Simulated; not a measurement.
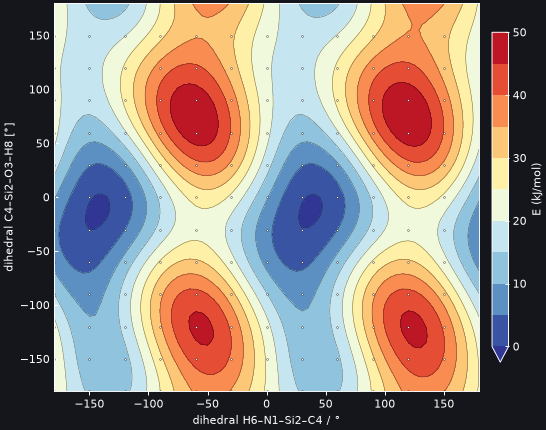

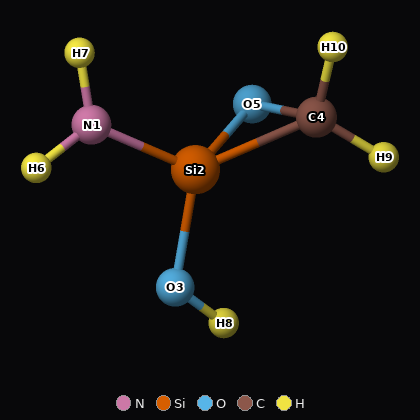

Energy landscape of CH5NO2Si, SMILES N[Si]1(O)CO1. First axis: dihedral H6–N1–Si2–C4. Second axis: dihedral C4–Si2–O3–H8. Nothing is relaxed (all other coordinates rigid). The scan uses a 12 × 12 grid. Points are written as (first, second). Energies are in kJ/mol, from the lowest grid point. Method: RKS r2SCAN-D4/def2-SVP.

In the figure: filled contours, dots at the grid points. Between grid points the surface is interpolated. The second picture is the structure at the lowest point.

### Summarise what can be read from the map.

The lowest grid point is at (−150°, −30°); the map holds 2 wells of about this depth. The highest grid point, (120°, 90°), lies 48.1 kJ/mol above the lowest. Round the minimum the valley is somewhat tilted: raising dihedral H6–N1–Si2–C4 shifts the best value of dihedral C4–Si2–O3–H8 upwards (coupling k₁₂/√(k₁₁k₂₂) about −0.3).

The values on the grid:

```
dihedral C4–Si2–O3–H8 ↓, dihedral H6–N1–Si2–C4 →  −180  −150  −120   −90   −60   −30     0    30    60    90   120   150
                                             150  22.5  17.3  19.8  28.7  34.7  30.8  22.1  17.4  20.3  29.3  35.3  31.3
                                             120  21.4  18.3  25.6  36.9  40.8  32.4  21.0  18.2  25.8  37.3  41.3  32.9
                                              90  22.2  16.7  25.9  41.5  47.9  37.6  22.0  16.7  26.1  41.7  48.1  37.9
                                              60  21.7  12.0  19.3  37.1  47.8  39.6  21.6  12.0  19.5  37.2  47.9  39.8
                                              30  17.3   5.3   9.2  25.5  38.3  33.9  17.2   5.3   9.3  25.5  38.3  34.0
                                               0  10.6   0.4   3.0  16.1  26.9  24.0  10.6   0.4   3.0  16.1  26.8  24.0
                                             −30   6.5   0.0   4.9  16.7  23.6  18.4   6.6   0.1   5.0  16.6  23.5  18.3
                                             −60   8.4   3.5  11.8  25.5  30.8  22.0   8.6   3.7  12.0  25.5  30.7  21.9
                                             −90  15.1   8.0  17.0  33.9  41.5  31.8  15.3   8.3  17.4  34.0  41.5  31.7
                                            −120  21.6  10.6  16.6  34.3  45.9  39.1  21.7  11.0  17.1  34.7  46.1  39.2
                                            −150  24.5  11.8  13.6  28.7  41.9  39.3  24.4  12.1  14.2  29.3  42.3  39.6
                                            −180  24.4  14.2  14.0  25.0  35.7  34.7  24.2  14.4  14.6  25.7  36.2  35.2
```

Each point was launched as `dft run input.yaml --threads 1 --pin off --max-ram 2560MiB --backend cpu --events-out ev --progress --plain --runs-dir out`. The whole map (144 points run) took 8.3 min on 1 thread of INTEL(R) XEON(R) PLATINUM 8581C CPU @ 2.30GHz (Emerald Rapids), with other jobs on the host.
